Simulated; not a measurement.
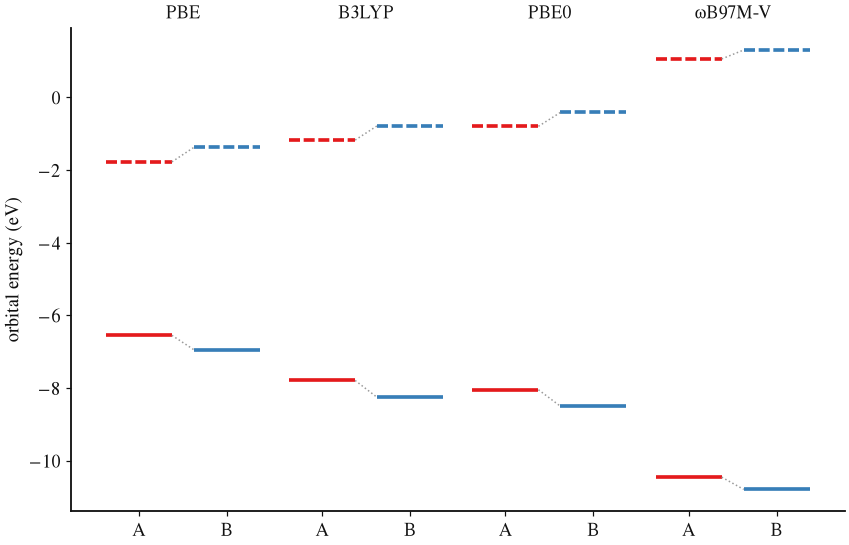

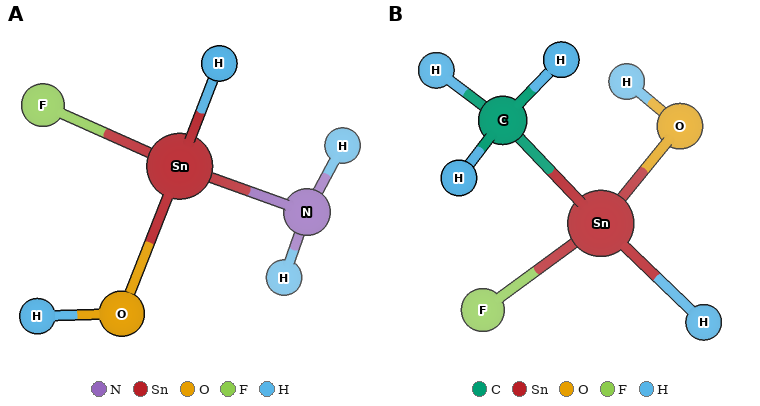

One change: A, SnNH₄OF (SMILES [NH2][Sn@H]([OH])[F]), becomes B, CH₅FOSn (SMILES [CH3][Sn@H]([OH])[F]). NH₂ on Sn is replaced by CH₃. HOMO (solid) and LUMO (dashed) computed in def2-TZVPP at PBE0-D4/def2-TZVP geometries, both minima by their frequencies, gas phase. Empty levels above zero depend strongly on the basis.

Question: What does the change do to HOMO and LUMO?

Answer: PBE: the HOMO falls by 0.40 eV, the LUMO rises by 0.40 eV, and the separation goes from 4.77 to 5.57 eV. B3LYP: the HOMO falls by 0.47 eV, the LUMO rises by 0.39 eV, and the separation goes from 6.62 to 7.47 eV. PBE0: the HOMO falls by 0.45 eV, the LUMO rises by 0.38 eV, and the separation goes from 7.25 to 8.09 eV. ωB97M-V: the HOMO falls by 0.34 eV, the LUMO rises by 0.25 eV, and the separation goes from 11.51 to 12.09 eV.

Question: Do the functionals agree on the effect?

Answer: They agree on the direction for both levels; the HOMO shift lies between −0.47 and −0.34 eV and the LUMO shift between 0.25 and 0.40 eV, while the separations themselves differ by up to 6.7 eV between functionals.

Note: core potentials past krypton; spin-orbit coupling is left out, and with Sn it can shift these values.
